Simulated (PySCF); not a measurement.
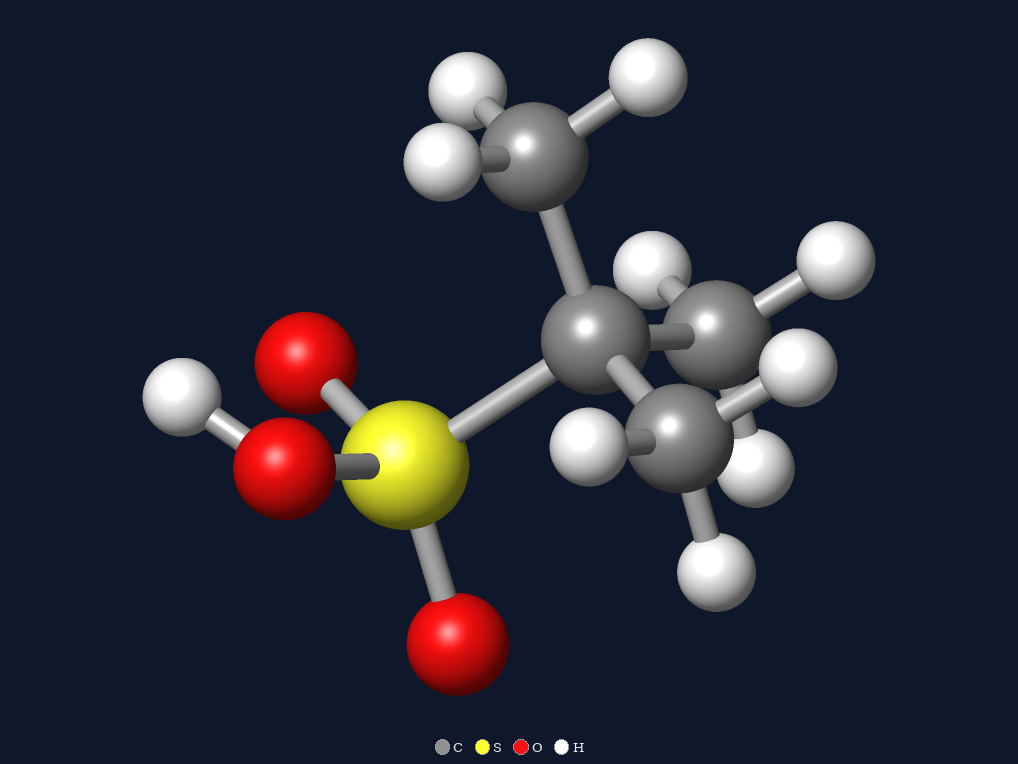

(Drawn from a calculation with PySCF.)

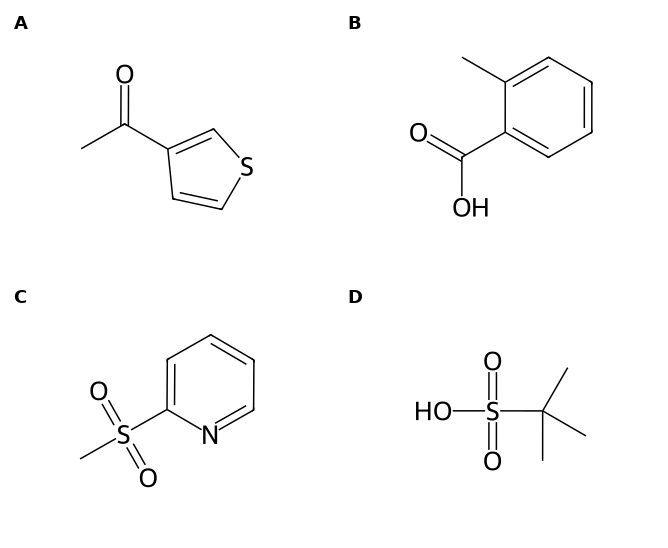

Question: Which structural formula matches the 3D model?

Answer: D, `CC(C)(C)S(=O)(=O)O`.

Timing: 4 timed runs behind this (inputs of 14 to 18 atoms) needed 55 s to 5.7 min of wall time each, on one thread (processor not recorded).
